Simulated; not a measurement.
**Nudged elastic band, with input and output: BNH4OF2 (part 2 of 2)**

BNH4OF2; RHF/def2-SVP. It belongs to a series of runs on one base structure; here: band between the two ends.

Geometry of the input (Å):
```
B  0.1175  -0.4595  0.1511
N  0.0567  -0.0764  1.5272
H  -0.7644  -0.2581  2.0709
H  0.8942  -0.1624  2.0707
F  1.3144  -0.6049  -0.3891
O  -0.9507  -0.6514  -0.6370
H  -1.7972  -0.4686  -0.2642
F  -0.7051  2.6136  1.0876
H  -0.3198  1.8195  1.3152
```

## Output, continued
```
NEB iter  49: max|band force component| = 1.141e-1 eV/Å  barrier→ = 1.1504 eV  barrier← = 2.0875 eV  CI = image 2  Δτ_max = 0.1199 Å  (179 SCF iters)
NEB iter  50: max|band force component| = 1.680e-1 eV/Å  barrier→ = 1.1504 eV  barrier← = 2.0875 eV  CI = image 2  Δτ_max = 0.0608 Å  (178 SCF iters)
NEB iter  51: max|band force component| = 1.530e-1 eV/Å  barrier→ = 1.1504 eV  barrier← = 2.0875 eV  CI = image 2  Δτ_max = 0.0608 Å  (182 SCF iters)
NEB iter  52: max|band force component| = 1.244e-1 eV/Å  barrier→ = 1.1504 eV  barrier← = 2.0875 eV  CI = image 2  Δτ_max = 0.0613 Å  (180 SCF iters)
NEB iter  53: max|band force component| = 1.098e-1 eV/Å  barrier→ = 1.1504 eV  barrier← = 2.0875 eV  CI = image 2  Δτ_max = 0.0609 Å  (181 SCF iters)
NEB iter  54: max|band force component| = 1.225e-1 eV/Å  barrier→ = 1.1504 eV  barrier← = 2.0875 eV  CI = image 2  Δτ_max = 0.0305 Å  (182 SCF iters)
NEB iter  55: max|band force component| = 5.829e-2 eV/Å  barrier→ = 1.1504 eV  barrier← = 2.0875 eV  CI = image 2  Δτ_max = 0.0356 Å  (182 SCF iters)
NEB iter  56: max|band force component| = 4.533e-2 eV/Å  barrier→ = 1.1504 eV  barrier← = 2.0875 eV  CI = image 2  Δτ_max = 0.0223 Å  (183 SCF iters)
NEB iter  57: max|band force component| = 3.376e-2 eV/Å  barrier→ = 1.1504 eV  barrier← = 2.0875 eV  CI = image 2  Δτ_max = 0.0224 Å  (183 SCF iters)
the calculation of the forces begins
reference -9663.59857680 eV, -355.1306974749 hartree; 21, 21 occupied and 69, 69 virtual orbitals, 958 factors
958 factors; integrals over basis functions are off by at most 1.2e-3 eV
mean field evaluation 2752: about -9661.5355 eV, gradient 6.6e-2 eV
mean field -9661.53547897 eV, -355.0548800281 hartree, gradient 6.6e-6 eV, S^2 0.000000; 1 other end points of the search recorded, 0 dependent functions left out
the calculation of the forces begins
reference -9661.53547897 eV, -355.0548800281 hartree; 21, 21 occupied and 69, 69 virtual orbitals, 958 factors
NEB iter  58: max|band force component| = 1.669e-2 eV/Å  barrier→ = 1.1504 eV  barrier← = 2.0875 eV  CI = image 2  Δτ_max = 0.0000 Å  (477 SCF iters)
```

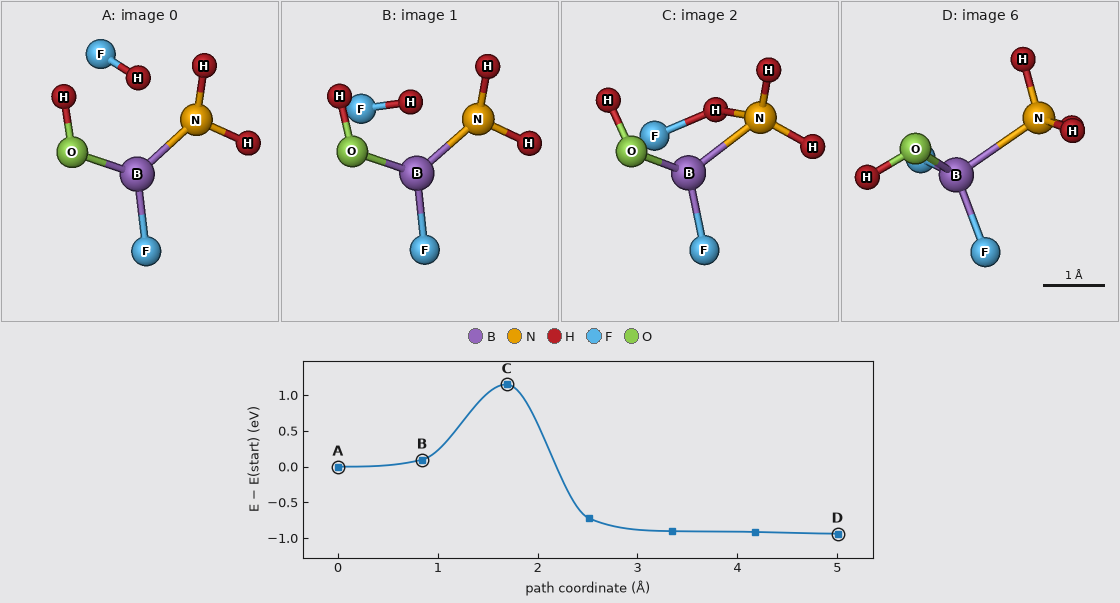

Figure 1. Images of the last band (counted from 0; ball-and-stick, seen at a tilt) above the energy along the path; the line is a cubic interpolation that uses the forces. The highest image is number 2, 1.150 eV above the start and 2.087 eV above the end (the climbing image); the end lies 0.937 eV below the start. The path is 5.00 Å long. The band converged in 58 iterations.

```
Total energy: -9661.53547897 eV, -355.0548800281 hartree
Atom 0 at     0.016411    -0.000152     0.198013 Å, force     0.000000    -0.000001    -0.000001 eV/Å
Atom 1 at    -0.021584     0.086109     1.734697 Å, force    -0.000001    -0.000000    -0.000000 eV/Å
Atom 2 at    -0.735997    -0.440812     2.203633 Å, force     0.000000     0.000000     0.000000 eV/Å
Atom 3 at     0.867646    -0.053854     2.181702 Å, force     0.000000     0.000001    -0.000000 eV/Å
Atom 4 at     1.243669    -0.040816    -0.296019 Å, force    -0.000000    -0.000000    -0.000000 eV/Å
Atom 5 at    -0.991409    -0.570183    -0.501234 Å, force    -0.000000     0.000004     0.000003 eV/Å
Atom 6 at    -1.860699    -0.262227    -0.306940 Å, force    -0.000001    -0.000002    -0.000001 eV/Å
Atom 7 at    -0.393311     1.772573     0.349776 Å, force     0.000000     0.000001    -0.000000 eV/Å
Atom 8 at    -0.279024     1.261062     1.368574 Å, force     0.000001    -0.000001     0.000001 eV/Å
Dipole moment:    -0.341873    -0.315235     0.932702 e Å
this run last wrote the band of iteration 58 to [file]
```

## The last band as extended XYZ (Å, eV, eV/Å)
```
9
Properties=species:S:1:pos:R:3:forces:R:3 image=0 energy=-9662.68587
B     0.1175   -0.4595    0.1511    0.0060  -0.0019  -0.0141
N     0.0567   -0.0764    1.5272   -0.0072  -0.0033   0.0070
H    -0.7644   -0.2581    2.0709    0.0100  -0.0009  -0.0064
H     0.8942   -0.1624    2.0707   -0.0015   0.0021   0.0014
F     1.3144   -0.6049   -0.3891   -0.0209   0.0026   0.0087
O    -0.9507   -0.6514   -0.6370    0.0019  -0.0017   0.0073
H    -1.7972   -0.4686   -0.2642    0.0109   0.0028  -0.0021
F    -0.7051    2.6136    1.0876    0.0047  -0.0133   0.0057
H    -0.3198    1.8195    1.3152   -0.0039   0.0135  -0.0074
9
Properties=species:S:1:pos:R:3:forces:R:3 image=1 energy=-9662.58766
B     0.0809   -0.2998    0.2214    0.0351  -0.1506   0.0145
N     0.0150   -0.1229    1.6454    0.0152  -0.0896  -0.0414
H    -0.7587   -0.4796    2.1706   -0.0117  -0.0075  -0.0112
H     0.8742   -0.1703    2.1590    0.0000  -0.0343  -0.0042
F     1.2752   -0.2264   -0.3352    0.0208  -0.0906  -0.0113
O    -0.9766   -0.5200   -0.5724    0.0164   0.0061  -0.0295
H    -1.8308   -0.3417   -0.2162    0.0217  -0.0613   0.0424
F    -0.5125    2.2790    0.6191   -0.0674   0.2407   0.1139
H    -0.3210    1.6334    1.2406   -0.0303   0.1870  -0.0732
9
Properties=species:S:1:pos:R:3:forces:R:3 image=2 energy=-9661.53548
B     0.0164   -0.0002    0.1980    0.0000   0.0000   0.0000
N    -0.0216    0.0861    1.7347    0.0000   0.0000   0.0000
H    -0.7360   -0.4408    2.2036    0.0000   0.0000   0.0000
H     0.8676   -0.0539    2.1817    0.0000   0.0000   0.0000
F     1.2437   -0.0408   -0.2960    0.0000   0.0000   0.0000
O    -0.9914   -0.5702   -0.5012    0.0000   0.0000   0.0000
H    -1.8607   -0.2622   -0.3069    0.0000   0.0000   0.0000
F    -0.3933    1.7726    0.3498    0.0000   0.0000   0.0000
H    -0.2790    1.2611    1.3686    0.0000   0.0000   0.0000
9
Properties=species:S:1:pos:R:3:forces:R:3 image=3 energy=-9663.40923
B    -0.0404    0.2262    0.0673   -0.0579   0.2335  -0.1225
N    -0.0294    0.1882    1.7782    0.0056   0.0884   0.0439
H    -0.7451   -0.3917    2.1835    0.0208   0.0127  -0.0249
H     0.8654   -0.0558    2.1695    0.0182  -0.0004  -0.0275
F     1.2309   -0.0984   -0.2729   -0.0197  -0.0045  -0.0003
O    -1.0207   -0.6360   -0.3986   -0.0244  -0.0586   0.0980
H    -1.8651   -0.2229   -0.4658   -0.0051   0.0187  -0.1511
F    -0.3253    1.5797   -0.0717    0.0251  -0.1762  -0.4073
H    -0.2248    1.1624    1.9428    0.0375  -0.1135   0.5918
9
Properties=species:S:1:pos:R:3:forces:R:3 image=4 energy=-9663.58760
B    -0.1714    0.2937    0.1418   -0.0205  -0.0028  -0.0041
N     0.0583    0.2286    1.8056   -0.0044   0.0039   0.0084
H    -0.5546   -0.4701    2.1946    0.0124  -0.0089   0.0032
H     1.0125   -0.0039    2.0293    0.0085   0.0105  -0.0065
F     1.0037   -0.1896   -0.3735   -0.0088  -0.0168  -0.0041
O    -1.3115   -0.4941   -0.0493   -0.0014   0.0255   0.0229
H    -1.7033   -0.3674   -0.8979    0.0118  -0.0155  -0.0367
F    -0.3222    1.6312   -0.1291    0.0052   0.0081  -0.0071
H    -0.1657    1.1232    2.2108   -0.0028  -0.0040   0.0239
9
Properties=species:S:1:pos:R:3:forces:R:3 image=5 energy=-9663.59858
B    -0.2147    0.3143    0.1477    0.0034   0.0009   0.0028
N     0.0635    0.2786    1.8016    0.0010   0.0005  -0.0036
H    -0.7622   -0.0584    2.2702   -0.0099   0.0135   0.0029
H     0.8328   -0.3372    2.0106   -0.0065  -0.0163   0.0006
F     0.9884   -0.0530   -0.4010   -0.0017   0.0092  -0.0004
O    -1.2713   -0.5874   -0.0130    0.0006  -0.0051   0.0003
H    -1.5726   -0.6374   -0.9060    0.0070  -0.0097  -0.0018
F    -0.5005    1.6301   -0.1174   -0.0108   0.0085   0.0011
H     0.2823    1.2021    2.1395    0.0169  -0.0014  -0.0020
9
Properties=species:S:1:pos:R:3:forces:R:3 image=6 energy=-9663.62297
B    -0.2753    0.3696    0.1640    0.0009   0.0029  -0.0061
N     0.0917    0.2599    1.7863    0.0020  -0.0016  -0.0023
H    -0.7588    0.2720    2.3261   -0.0044   0.0039   0.0025
H     0.5764   -0.6044    1.9679   -0.0029  -0.0043   0.0006
F     0.9413    0.2630   -0.4617    0.0050  -0.0025   0.0032
O    -1.1637   -0.6929   -0.0263    0.0019  -0.0062   0.0051
H    -1.4438   -0.7777   -0.9234   -0.0017   0.0028  -0.0064
F    -0.7966    1.6315    0.0274   -0.0091   0.0010   0.0033
H     0.6743    1.0306    2.0719    0.0083   0.0041   0.0002
```

## Key numbers

- outcome: converged
- highest image above the start: 1.150 eV
- highest image above the end: 2.087 eV
- hardware: 1 thread of Arm Neoverse V2, 24 GiB of memory available, shared host
- wall time: 5.9 min
- peak memory: 0.16 GiB

## Remarks

Whether the highest image is a saddle point, and of what order, was not checked.
